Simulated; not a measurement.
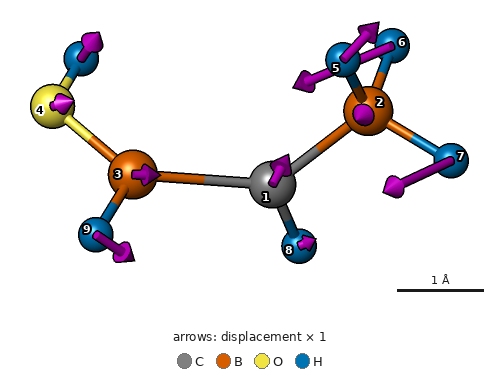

A relaxation of CH$_{6}$B$_{2}$O. The starting structure is drawn; purple arrows show the displacements, at their true length. The two geometries are superimposed by the best rigid fit.

Style: ball-and-stick. Shown at a tilt.



The calculation used RKS PBE-D4/def2-SVP. (force threshold 0.03 eV/Å; at most 250 steps)

Which element moves most?

Hydrogen: up to 1.57 Å, against 0.50 Å for carbon.

What did the optimiser do to the structure, and how much energy did it gain?

The atom that moves furthest after the best rigid fit is an H atom (1.57 Å). Largest moves by element: H 1.57 Å, C 0.50 Å, B 0.40 Å, O 0.35 Å. Among the contacts that change: B–H 1.150 → 2.250 Å, C–H 2.154 → 1.110 Å, B–C 1.681 → 1.592 Å, B–H 1.150 → 1.218 Å. New bonds form, among them: C–H (2.15 → 1.11 Å). Bonds break, among them: B–H (1.15 → 2.25 Å). Among the angles between lasting bonds that change: B–C–B 124.8° → 105.0°, B–C–H 118.8° → 103.4°, H–B–H 109.8° → 118.3°. Over 33 accepted moves (38 points after the start) the energy falls by 259.4 kJ/mol. Largest force component: 3.4 eV/Å at the start, 0.0076 eV/Å at the end. The line search rejected the trial steps at points 11, 17, 24, 25, 37 of the run, counted from 0. The forces were under the threshold at step 22 (counted from 0), but the run went on from there.

Time and hardware: the run behind this (10 atoms in its input) took 51 s on 2 threads of Arm Neoverse V1. The command was `dft run in.yaml --threads 2 --pin off --events-out ev --progress --plain --max-ram 4352MiB`. The host was shared with other jobs. The program was a development build.
